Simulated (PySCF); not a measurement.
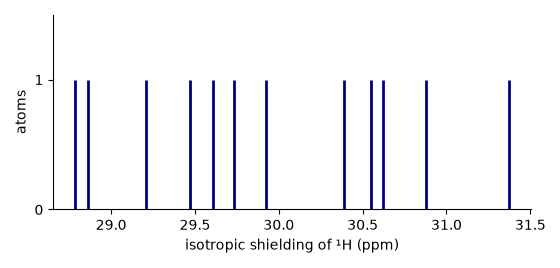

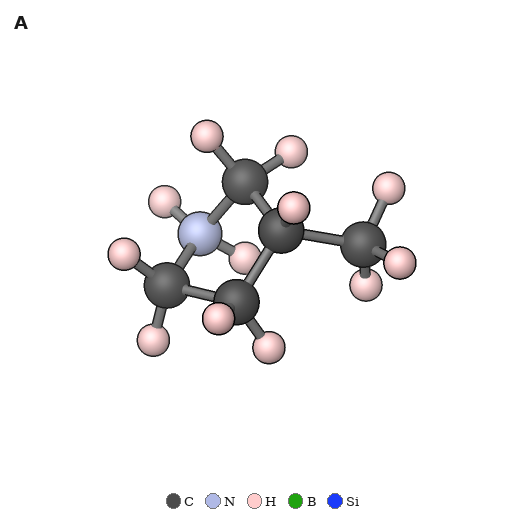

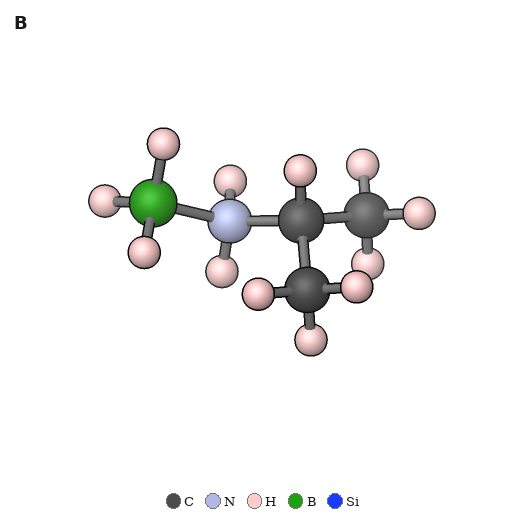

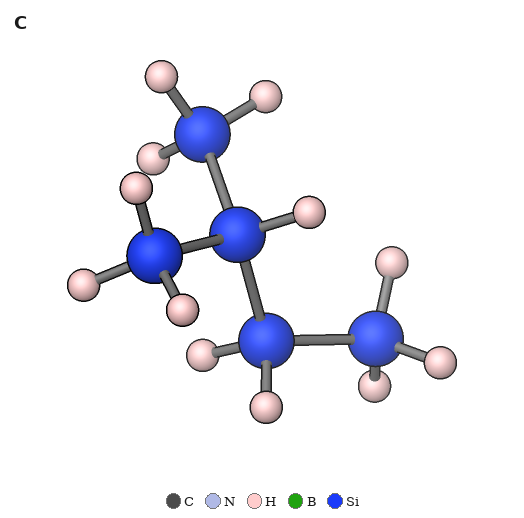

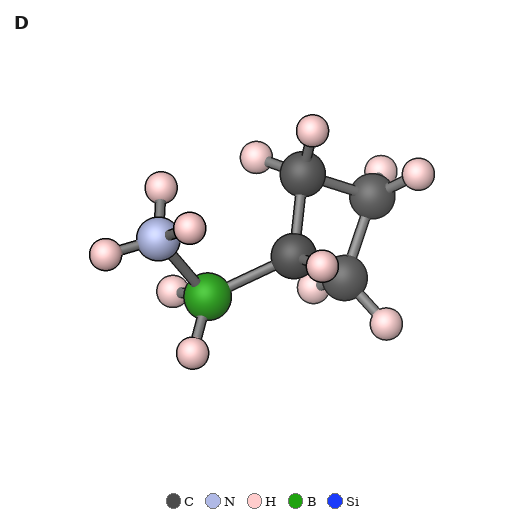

The sticks are computed shieldings of one of the molecules, for one fixed geometry (GFN2-xTB) without averaging over rotations. Low shielding means a high chemical shift. Method: GIAO PBE0/pcSseg-1 NMR shielding, non-relativistic, gas phase (PySCF 2.14.0).

Which molecule gives this pattern?

B, `[BH3-][NH2+]C(C)C`. Its 12 H atoms give lines at 28.78, 28.86, 29.21, 29.47, 29.61, 29.73, 29.92, 30.39, 30.55, 30.62, 30.88, 31.37 ppm.

The geometry is semi-empirical. Around B, Si such bond lengths and angles can be off by a tenth of an ångström or more and by several degrees, and values that hang on the shape move with them.

Timing: 4 timed runs behind this (PBE0/pcSseg-1 NMR shielding; inputs of 17 to 18 atoms) needed 25 to 38 s of wall time each, on one thread (processor not recorded).
